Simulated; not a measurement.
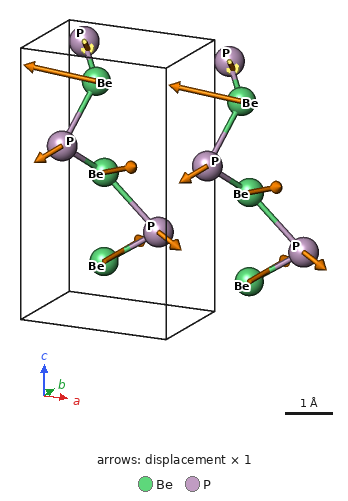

This is a relaxation of solid BeP (built on the random type) (coarse preliminary run). The starting structure is drawn; orange arrows show the displacements (the part carried along by the change of the cell is left out), at their true length.

Style: ball-and-stick. Shown: the cell of the calculation, repeated 2 × 1 × 1 with one cell outlined, slightly off an axis.

Case: random cell with space group P3_2 (No. 145).

Level of theory: DFT PBE, scalar-relativistic, plane waves, PAW.

Input file:
```yaml
crystal:
  lattice:
    - [4.3109005046, 0.0, 0.0]
    - [-2.1554502523, 3.7333493501, 0.0]
    - [0.0, 0.0, 5.8666611816]
  atoms:
    - { symbol: Be, position: [0.3407837257, 0.6956198652, 0.1666666667] }
    - { symbol: Be, position: [0.3548361395, 0.6592162743, 0.5] }
    - { symbol: Be, position: [0.3043801348, 0.6451638605, 0.8333333333] }
    - { symbol: P, position: [0.6666666667, 0.8396921145, 0.2843185658] }
    - { symbol: P, position: [0.1730254479, 0.3333333333, 0.6176518992] }
    - { symbol: P, position: [0.1603078855, 0.8269745521, 0.9509852325] }
basis:
  ecutwfc: 420
kpoints:
  mp_grid: { grid: [6, 6, 4] }
hamiltonian:
  xc: pbe
scf:
  occupations: { method: gaussian, width: 0.1 }
  lower_state_search: "off"
output:
  forces: true
  stress: true
  eigenvalues: true
relax:
  adjacent_minimum: "off"
  f_tol: 0.04
  max_steps: 70
  cell: { stress_tol: 0.4 }
```

Command:
```bash
dft run input.yaml --threads 1 --pin off --max-ram 2560MiB --backend cpu --events-out ev --progress --plain --runs-dir out
```

Question: Atoms of which element are displaced furthest, and by how much?

Answer: Beryllium: up to 1.61 Å, against 0.74 Å for phosphorus.

Question: Describe the change and its energy.

Answer: Over 24 accepted moves (27 points after the start) the energy falls by 3881 meV per atom. The largest force component goes from 25 to 0.034 eV/Å. Pressure: 74.00 GPa at the start and 0.17 GPa at the end. The line search rejected the trial steps at points 6, 24 of the run, counted from 0. The SCF was repeated once at an unchanged geometry on a basis and grid sized afresh for the cell, which shifted the energy by 2.6 meV per atom at most. The largest moves relative to the cell, 1.61 Å, are those of Be1, Be2 and Be3. Be3 goes roughly along [−3 −2 0]. By element the largest moves are Be 1.61 Å, P 0.74 Å. The drawn cell changes as follows: a = b 4.311 → 3.680 Å (−14.6 %), c 5.867 → 7.111 Å (+21.2 %); the volume changes by −11.7 %. Among the contacts that change: Be1–P4 4.455 → 2.145 Å, Be1–P4 (another image) 3.333 → 2.119 Å, P4–P5 2.911 → 3.743 Å, Be1–P6 1.723 → 2.504 Å. New near contacts form: Be1–P4 (3.33 → 2.12 Å), Be1–P4 (4.45 → 2.15 Å), Be2–P5 (3.33 → 2.12 Å), Be2–P5 (4.45 → 2.15 Å). Bond angles that change, for instance: Be1–P4–Be2 77.2° → 107.4°, P4–Be1–P6 137.2° → 107.6°. The space group stays P3_2 (No. 145).

Timing: the PBE cell relaxation behind this (6 atoms in its input) took 4.4 min of wall time on one thread of Intel Xeon Platinum 8259CL (Skylake/Cascade Lake), with a peak memory of 0.4 GiB. The host was shared, and the program was a development build.
